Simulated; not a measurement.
# Scatterers in a linear C chain, part 2 of 4

Wanted: T(E), conductance and thermopower of the chain with each of a few defects.

DFT PBEsol, plane waves, PAW; relaxation of a chain's period (the session's first sound run).

So far. Step 2 (The relaxed wire): The cell's length comes to 1.281 Å with no moment.

### 3. The perfect wire

This step: DFT PBEsol, plane waves, PAW; channels and complex bands of a perfect chain.

At the relaxed period the Bloch states of the perfect chain are found at each energy: those that move forward count the open channels, and those that decay describe how a disturbance dies away inside the wire itself. An energy step of 0.035 eV is under the 0.039 eV that the program asks for its thermal average at 300 K.

Contents of input.yaml:

```yaml
crystal:
  lattice:
    - [7.5, 0.0, 0.0]
    - [0.0, 7.5, 0.0]
    - [0.0, 0.0, 1.2811296275]
  atoms:
    - { symbol: C, position: [0.5, 0.5, 0.0] }
kpoints:
  mp_grid: { grid: [1, 1, 63] }
scf:
  occupations: { method: fermi_dirac, width: 0.05 }
hamiltonian:
  xc: pbesol
output:
  transmission:
    e_range: [-2, 2]
    de: 0.035
    kmesh: [1, 1]
    reduced_basis: true
    leads: [[0, 0]]
```

Run with:

```bash
dft run input.yaml --threads 4 --pin off --max-ram 8192MiB --backend cpu --events-out ev --progress --plain --runs-dir out
```

Numbers of over 12 decimals in the logs are rounded to 6 here.

The program printed:

```text
[...]
Crystal: 1 atoms, lattice volume = 72.064 Å³
Basis set: ecut = 420 eV, 1389 PW (Γ)
Bands: 6, of which v1, the nominal top of the filled ones, is band 2 counted from 1 (1 counted from 0)
Symmetry: 16 space group operations
[...]
k-points: 32 of 63
[...]
SCF iter   1: F=—  HF=-245.585114 eV  |F-HF|=—  |Δ(HF+E_count)|=         —  Δρ=3.01e-3  dr2=2.47e-3  ethr=1.77e-3  ⟨swp⟩=5.6  Hψ=1647  notcnv=0
[...]
SCF iter   6: F=-245.587383 eV  HF=-245.587383 eV  |F-HF|=8.67e-12  |Δ(HF+E_count)|=   1.93e-9  Δρ=1.44e-7  dr2=1.37e-11  ethr=4.26e-12  ⟨swp⟩=2.8  Hψ=761  notcnv=0
SCF 1 converged in 6 iterations: F = -245.587383 eV  dr2 = 1.37e-11
[...]
transmission: 2 of 12 steps passed
transmission: 4 of 12 steps passed
[...]
transmission: 12 of 12 steps passed
SCF converged after 6 iterations
Free energy (F): -245.587383 eV
[...]
Internal energy: -245.583812 eV  (E = F + TS)
E sigma→0 (E₀):  -245.585598 eV
Entropy (-TS):   -0.003571 eV (-3.571 meV/atom)
Fermi energy:    -3.723891 eV
[...]
--- Band table (eV; the first three rows and the last of 32) ---
[...]
--- Transmission ---
  basis      : 497 plane waves across, 2 finite elements along
  points     : 1, standing for a mesh of 1 x 1
  filling    : by the input's occupations and mesh, since the crystals that have channels conduct as metals do. If one of these is a semiconductor, that mesh has misplaced its level
  energies   : 115 from -2.000000 to 1.990000 eV about the Fermi level, 0.035000 eV apart; the leads are filled to 0.000000 eV, and channels, transmission and decay are at -0.005000 eV
  crystal 0  : C1, at the sites [0, 0], period 1.2811 Å: whole cells are its period
    offset         : up to 0.0000 Å between an atom of the period and one for which it stands
    filled         : 112.8 meV over the level at which it is neutral
    channels       : 2.000000e0 a spin
    conductance    : 2.7549e14 S/m² at 300 K; may be off by some 0.0 % by where its bands' edges are placed, 0.0 % from the distance to neutral
```

Run time: 3.2 s. Hardware: 4 threads of Arm Neoverse V2, shared host; peak memory 0.4 GiB; 9.6 s of CPU time.

Reading the cycles: dr2 is the Hartree energy of the density residual (eV), the measure of convergence; HF is the Harris–Foulkes estimate of the energy, which meets the free energy F at convergence.

This step gave:

```
energy at zero smearing                                  : -245.5856 eV
channels at the energy nearest the Fermi level, one spin : 2
conductance of the lead as this run defines it           : 2.000 G₀
band gap                                                 : 0 eV
```

The open channels of the lead, one spin stays at 2 for energy from -2 to 1.99 eV.

The slowest values at each energy, most degenerate partners merged, listed up to 1.5 1/Å. Im kz of the slowest decaying states against energy, zero at the Fermi level:

| energy (eV) | decay 1 (Å⁻¹) | decay 2 (Å⁻¹) | decay 3 (Å⁻¹) | decay 4 (Å⁻¹) |
| --- | --- | --- | --- | --- |
| -2.000 | 0.877 | 1.28 | 1.48 | - |
| -1.510 | 0.881 | 1.23 | 1.43 | 1.48 |
| -0.985 | 0.882 | 1.17 | 1.38 | 1.43 |
| -0.495 | 0.880 | 1.11 | 1.34 | 1.39 |
| -0.005 | 0.876 | 1.05 | 1.29 | 1.34 |
| 0.485 | 0.869 | 0.987 | 1.24 | 1.29 |
| 1.010 | 0.859 | 0.912 | 1.18 | 1.24 |
| 1.500 | 0.836 | 0.848 | 1.12 | 1.18 |

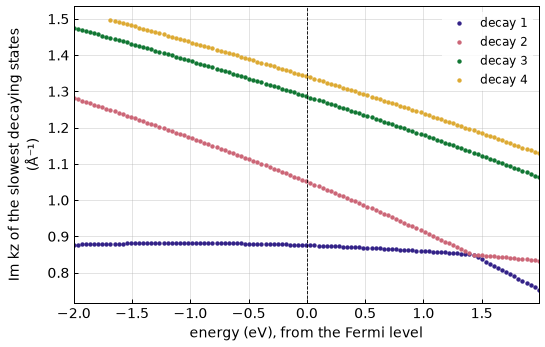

Im kz of the slowest decaying states against energy.

By hand: the program gives 2.7549 × 10^14 S/m² over the cell's cross-section of 56.25 Å² = 5.625 × 10^-19 m², so one cell conducts 1.550 × 10^-4 S. Divided by G0 = 2e²/h = 7.748 × 10^-5 S this is 2.00 G0, a resistance of 6.45 kΩ.

At the computed energy nearest the Fermi level there are 2 channels a spin, and the thermal average gives 2.00 G₀.

### 4. Relaxation of the scattering region, 16 atoms, defect one C replaced by Bi

This step: DFT PBEsol, plane waves, PAW; relaxation of a junction in a chain, ends held.

System of this step: linear C chain, one C replaced by Bi. The cell holds 16 atoms: 15 C and 1 Bi. Cell: a = 7.500 Å, b = 7.500 Å, c = 21.794 Å, α = 90.0°, β = 90.0°, γ = 90.0°. Regions: held atoms, 7 atoms (7 C); free atoms, 9 atoms (8 C and 1 Bi). Vacuum lies along a and b. The structure's axis is c.

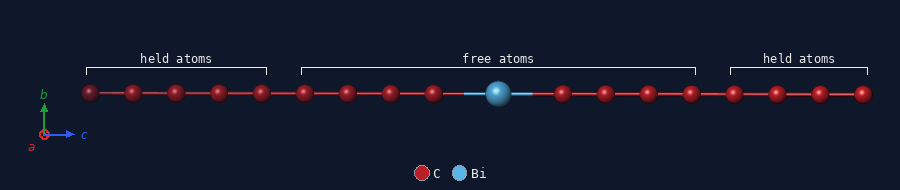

The cell of this step (carbon red, bismuth blue). Some periodic images of atoms are drawn too.

9 atoms at the defect are free to relax, while 7 stay where the perfect chain has them, so that the ends still repeat as a lead.

Contents of input.yaml:

```yaml
crystal:
  lattice:
    - [7.5, 0.0, 0.0]
    - [0.0, 7.5, 0.0]
    - [0.0, 0.0, 21.7940740398]
  atoms:
    - { symbol: C, position: [0.5, 0.5, 0.0] }
    - { symbol: C, position: [0.5, 0.5, 0.058783393] }
    - { symbol: C, position: [0.5, 0.5, 0.117566787] }
    - { symbol: C, position: [0.5, 0.5, 0.17635018] }
    - { symbol: C, position: [0.5, 0.5, 0.235133573] }
    - { symbol: C, position: [0.5, 0.5, 0.293916967] }
    - { symbol: C, position: [0.5, 0.5, 0.35270036] }
    - { symbol: C, position: [0.5, 0.5, 0.411483754] }
    - { symbol: Bi, position: [0.5, 0.5, 0.5] }
    - { symbol: C, position: [0.5, 0.5, 0.588516246] }
    - { symbol: C, position: [0.5, 0.5, 0.64729964] }
    - { symbol: C, position: [0.5, 0.5, 0.706083033] }
    - { symbol: C, position: [0.5, 0.5, 0.764866427] }
    - { symbol: C, position: [0.5, 0.5, 0.82364982] }
    - { symbol: C, position: [0.5, 0.5, 0.882433213] }
    - { symbol: C, position: [0.5, 0.5, 0.941216607] }
kpoints:
  mp_grid: { grid: [1, 1, 3] }
scf:
  occupations: { method: fermi_dirac, width: 0.05 }
hamiltonian:
  xc: pbesol
relax:
  constraints: [{ sites: [0, 1, 2, 3, 13, 14, 15] }]
  f_tol: 0.03
  max_steps: 40
```

The program printed:

```text
[...]
Crystal: 16 atoms, lattice volume = 1225.917 Å³
Basis set: ecut = 420 eV, 23985 PW (Γ), exchange–correlation on 108×108×300 points (8 copies of the dense FFT grid, shifted against one another)
Bands: 54, of which v1, the nominal top of the filled ones, is band 38 counted from 1 (37 counted from 0)
Symmetry: 16 space group operations
[...]
k-points: 2 of 3
[...]
SCF iter   1: F=—  HF=-15919.532037 eV  |F-HF|=—  |Δ(HF+E_count)|=         —  Δρ=1.17e-2  dr2=2.40e0  ethr=1.77e-3  ⟨swp⟩=8.5  Hψ=591  notcnv=0  defer=11
[...]
SCF iter   8: F=-15919.000261 eV  HF=-15919.000265 eV  |F-HF|=3.76e-6  |Δ(HF+E_count)|=   9.91e-6  Δρ=1.61e-5  dr2=5.69e-6  ethr=3.00e-8  ⟨swp⟩=5.0  Hψ=398  notcnv=0
SCF 1 converged in 8 iterations: F = -15919.000261 eV  dr2 = 5.69e-6
[...]
relax step   1: F+E_penalty+E_count = -15919.00026079 eV  Δ(F+E_penalty+E_count) = +0.000e0 eV  max|allowed force component| = 1.370e0 eV/Å  Δτ_max = 0.0000 Å  (8 SCF iters, dr2 threshold 2.25e-5 eV, accepted)
[...]
SCF iter   4: F=-15919.018144 eV  HF=-15919.018182 eV  |F-HF|=3.78e-5  |Δ(HF+E_count)|=   6.45e-6  Δρ=3.20e-5  dr2=4.76e-5  ethr=1.33e-7  ⟨swp⟩=3.0  Hψ=383  notcnv=0
SCF 2 converged in 4 iterations: F = -15919.018144 eV  dr2 = 4.76e-5
relax step   2: F+E_penalty+E_count = -15919.01814375 eV  Δ(F+E_penalty+E_count) = -1.788e-2 eV  max|allowed force component| = 5.147e-1 eV/Å  Δτ_max = 0.0063 Å  (4 SCF iters, dr2 threshold 1.00e-4 eV, accepted)
SCF iter   1: F=—  HF=-15919.026638 eV  |F-HF|=—  |Δ(HF+E_count)|=         —  Δρ=1.11e-3  dr2=4.50e-2  ethr=2.86e-4  ⟨swp⟩=4.0  Hψ=184  notcnv=0  defer=19
[...]
SCF iter   5: F=-15919.022627 eV  HF=-15919.022629 eV  |F-HF|=2.11e-6  |Δ(HF+E_count)|=   4.98e-6  Δρ=1.84e-5  dr2=4.94e-6  ethr=2.21e-8  ⟨swp⟩=5.0  Hψ=351  notcnv=0
SCF 3 converged in 5 iterations: F = -15919.022627 eV  dr2 = 4.94e-6
relax step   3: F+E_penalty+E_count = -15919.02262705 eV  Δ(F+E_penalty+E_count) = -4.483e-3 eV  max|allowed force component| = 5.737e-2 eV/Å  Δτ_max = 0.0054 Å  (5 SCF iters, dr2 threshold 1.66e-5 eV, accepted)
[...]
relax step   4: F+E_penalty+E_count = -15919.02325268 eV  Δ(F+E_penalty+E_count) = -6.256e-4 eV  max|allowed force component| = 4.819e-2 eV/Å  Δτ_max = 0.0040 Å  (7 SCF iters, accepted)
[...]
relax step   5: F+E_penalty+E_count = -15919.02699078 eV  Δ(F+E_penalty+E_count) = -3.738e-3 eV  max|allowed force component| = 1.249e-1 eV/Å  Δτ_max = 0.0245 Å  (12 SCF iters, accepted)
[...]
relax step   6: F+E_penalty+E_count = -15919.03789802 eV  Δ(F+E_penalty+E_count) = -1.091e-2 eV  max|allowed force component| = 1.891e-1 eV/Å  Δτ_max = 0.0355 Å  (11 SCF iters, dr2 threshold 1.10e-5 eV, accepted)
[...]
relax step   7: F+E_penalty+E_count = -15919.04602008 eV  Δ(F+E_penalty+E_count) = -8.122e-3 eV  max|allowed force component| = 4.659e-1 eV/Å  Δτ_max = 0.0778 Å  (10 SCF iters, dr2 threshold 3.58e-5 eV, accepted)
[...]
relax step   8: F+E_penalty+E_count = -15919.04942988 eV  Δ(F+E_penalty+E_count) = -3.410e-3 eV  max|allowed force component| = 3.795e-1 eV/Å  Δτ_max = 0.0368 Å  (9 SCF iters, dr2 threshold 1.00e-4 eV, accepted)
[...]
relax step   9: F+E_penalty+E_count = -15919.05289429 eV  Δ(F+E_penalty+E_count) = -3.464e-3 eV  max|allowed force component| = 1.599e-2 eV/Å  Δτ_max = 0.0119 Å  (8 SCF iters, dr2 threshold 9.55e-5 eV, accepted)
[...]
SCF iter   6: F=-15919.052910 eV  HF=-15919.052910 eV  |F-HF|=5.15e-9  |Δ(HF+E_count)|=   6.87e-8  Δρ=2.45e-6  dr2=8.31e-8  ethr=1.33e-10  ⟨swp⟩=4.5  Hψ=441  notcnv=0
SCF 10 converged in 6 iterations: F = -15919.052910 eV  dr2 = 8.31e-8
relax step  10: F+E_penalty+E_count = -15919.05290965 eV  Δ(F+E_penalty+E_count) = -1.535e-5 eV  max|allowed force component| = 1.381e-2 eV/Å  Δτ_max = 0.0000 Å  (6 SCF iters, accepted)
NSCF: frozen V_eff on 2 k-points
the band table was solved once a step of the walk had ended and its energy, with any forces and stress, was formed, with the checks that follow a solve (847 applications of the Hamiltonian). They found nothing against the state; the energy, forces and stress were not computed again (output.eigenvalues in the input reference)
SCF converged after 6 iterations
Free energy (F): -15919.052910 eV
[...]
Internal energy: -15918.897523 eV  (E = F + TS)
E sigma→0 (E₀):  -15918.975216 eV
Entropy (-TS):   -0.155387 eV (-9.712 meV/atom)
Fermi energy:    -3.421787 eV
[...]
--- Forces (eV/Å), atoms counted from 1 ---
  atom   1  C      0.00000000     0.00000000     0.00000000
  atom   2  C      0.00000000     0.00000000    -0.13259377
  atom   3  C      0.00000000     0.00000000     0.25064219
  atom   4  C      0.00000000     0.00000000    -2.83891509
  atom   5  C     -0.00000000     0.00000000    -0.00302579
  atom   6  C      0.00000000     0.00000000    -0.01381477
  atom   7  C     -0.00000000     0.00000000    -0.00249893
  atom   8  C      0.00000000     0.00000000     0.00423273
  atom   9  Bi     0.00000000     0.00000000     0.00000000
  atom  10  C      0.00000000     0.00000000    -0.00423273
  atom  11  C     -0.00000000     0.00000000     0.00249893
  atom  12  C      0.00000000     0.00000000     0.01381477
  atom  13  C      0.00000000     0.00000000     0.00302579
  atom  14  C      0.00000000     0.00000000     2.83891509
  atom  15  C      0.00000000     0.00000000    -0.25064219
  atom  16  C      0.00000000     0.00000000     0.13259377
  max |Σ_I F_I| component: 1.94e-16 eV/Å
--- Band table (eV) ---
  k-point 0: bands = [... 34 lower, -5.0945, -3.4462, -3.4173, -3.4173, -3.3891, -3.3891, -1.3430, -1.3430, ... 12 higher]
  k-point 1: bands = [... 34 lower, -4.8080, -4.0490, -4.0490, -3.4463, -2.6983, -2.6983, -1.8099, -1.8099, ... 12 higher]
--- Relaxed structure (10 steps of the walk, 10 accepted, 0 SCFs on fresh bases) ---
  F+E_penalty+E_count = -15919.05290965 eV   max|allowed force component| = 1.381e-2 eV/Å
  atoms:
    - { symbol: C, position: [0.5, 0.5, 0.0] }
    - { symbol: C, position: [0.5, 0.5, 0.058783] }
    - { symbol: C, position: [0.5, 0.5, 0.117566787] }
    - { symbol: C, position: [0.5, 0.5, 0.17635018] }
    - { symbol: C, position: [0.5, 0.5, 0.233839] }
    - { symbol: C, position: [0.5, 0.5, 0.290790] }
    - { symbol: C, position: [0.5, 0.5, 0.348777] }
    - { symbol: C, position: [0.5, 0.5, 0.405757] }
    - { symbol: Bi, position: [0.5, 0.5, 0.5] }
    - { symbol: C, position: [0.5, 0.5, 0.594243] }
    - { symbol: C, position: [0.5, 0.5, 0.651223] }
    - { symbol: C, position: [0.5, 0.5, 0.709210] }
    - { symbol: C, position: [0.5, 0.5, 0.766161] }
    - { symbol: C, position: [0.5, 0.5, 0.82364982] }
    - { symbol: C, position: [0.5, 0.5, 0.882433213] }
    - { symbol: C, position: [0.5, 0.5, 0.941216607] }
```

Wall time 21 s (4 threads); peak memory 1.3 GiB.

Relaxation path:

| step | energy less that of the first step (eV) | largest force component (eV/Å) |
| --- | --- | --- |
| 1 | 0.0000 | 1.3695 |
| 2 | -0.0179 | 0.5147 |
| 3 | -0.0224 | 0.0574 |
| 4 | -0.0230 | 0.0482 |
| 5 | -0.0267 | 0.1249 |
| 6 | -0.0376 | 0.1891 |
| 7 | -0.0458 | 0.4659 |
| 8 | -0.0492 | 0.3795 |
| 9 | -0.0526 | 0.0160 |
| 10 | -0.0526 | 0.0138 |

The run keeps the 16 symmetry operations that it works with, so distortions that break them were not tested.

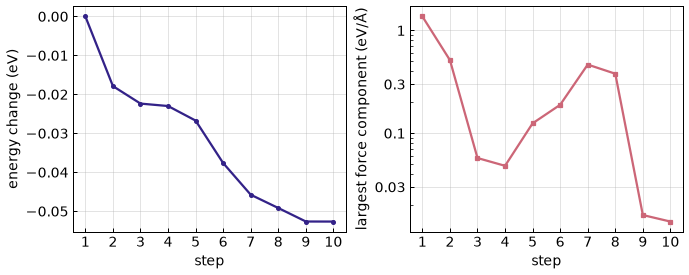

Energy and largest force along the relaxation.

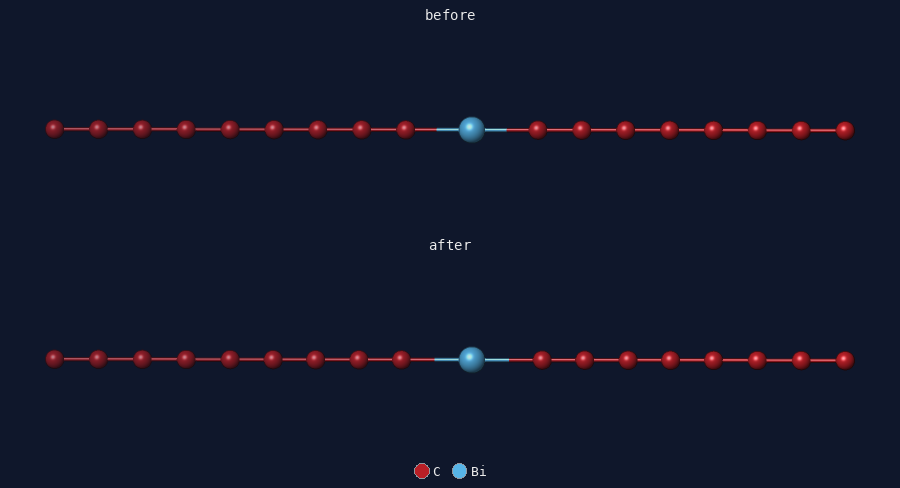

The structure before and after the relaxation, drawn at the same scale.

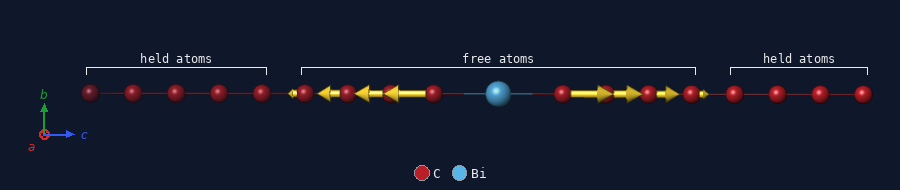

Displacements in the relaxation, exaggerated; the longest in the cell stands for 0.12 Å. Some periodic images of atoms are drawn too.

The atoms that moved most (Å):

| atom | dx | dy | dz | length |
| --- | --- | --- | --- | --- |
| C8 | 0.000 | 0.000 | -0.125 | 0.125 |
| C10 | 0.000 | 0.000 | 0.125 | 0.125 |
| C7 | 0.000 | 0.000 | -0.086 | 0.086 |
| C11 | 0.000 | 0.000 | 0.086 | 0.086 |
| C6 | 0.000 | 0.000 | -0.068 | 0.068 |
| C12 | 0.000 | 0.000 | 0.068 | 0.068 |
| C13 | 0.000 | 0.000 | 0.028 | 0.028 |
| C5 | 0.000 | 0.000 | -0.028 | 0.028 |

This step gave:

```yaml
energy_at_zero_smearing: -15918.9752 eV
```

The largest force component on a free atom ends at 0.014 eV/Å, under the limit of 0.03. Bi ends nearest to C at 2.05 Å and C at 2.05 Å.

[end of part 2 of 4]

[Logs are printed without paths, hosts, clocks, repeated set-up lines and the standing remarks that a program may print on its own settings, such as how far it seeks lower states.]

[Hosts, paths, dates, database ids (printed as entryN), source tags and the programs' standing remarks are cut or masked in the printed files.]
